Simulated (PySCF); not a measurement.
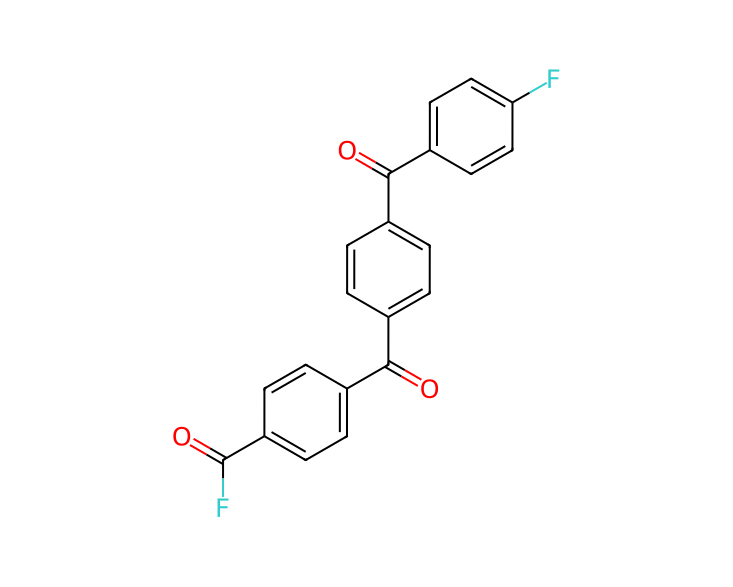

The drawing above gives the connectivity. Computed geometry: GFN2-xTB optimisation. No frequency run is at hand to confirm it as a minimum.

What does the molecule look like in three dimensions?

It has 38 atoms: 21 carbon, 12 hydrogen, 2 fluorine and 3 oxygen (C21H12F2O3). Its SMILES string is `O=C(F)c1ccc(C(=O)c2ccc(C(=O)c3ccc(F)cc3)cc2)cc1`. Independent rings (smallest set): 3 of 6 members, 3 of them aromatic. Among its groups: ketone, C–F bond. This geometry has C1 symmetry.

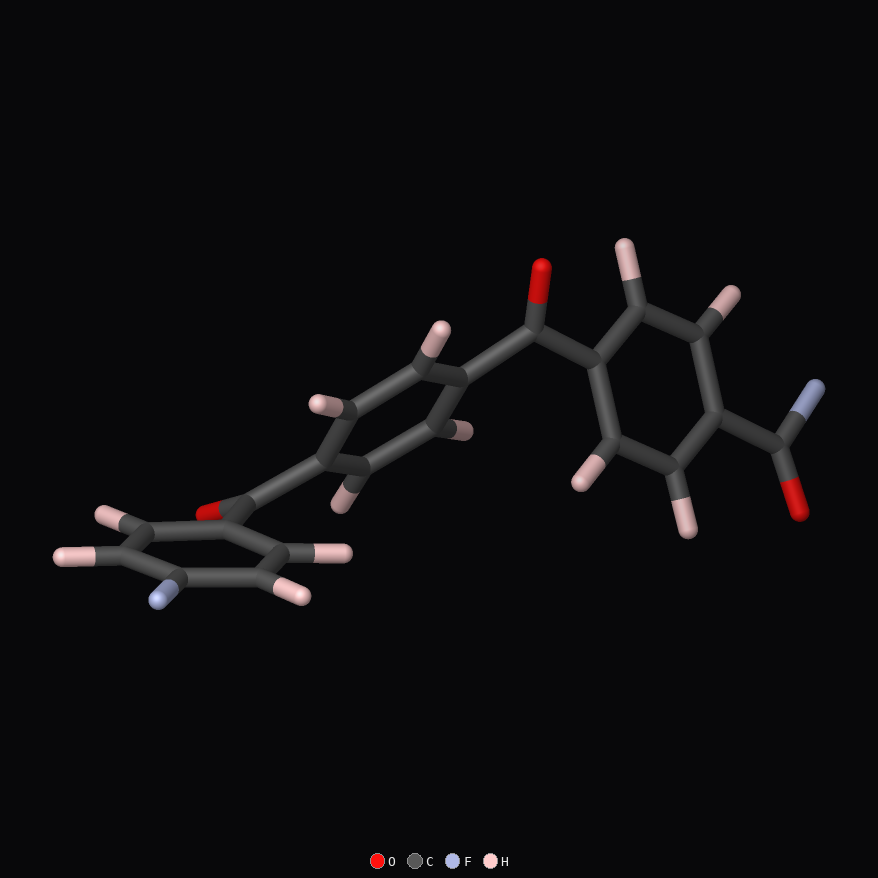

The calculation behind this (38 atoms in its input) needed 3.8 min of wall time on 2 threads of Arm Neoverse N1, with a peak memory of 1.3 GiB. The host was shared with other jobs.
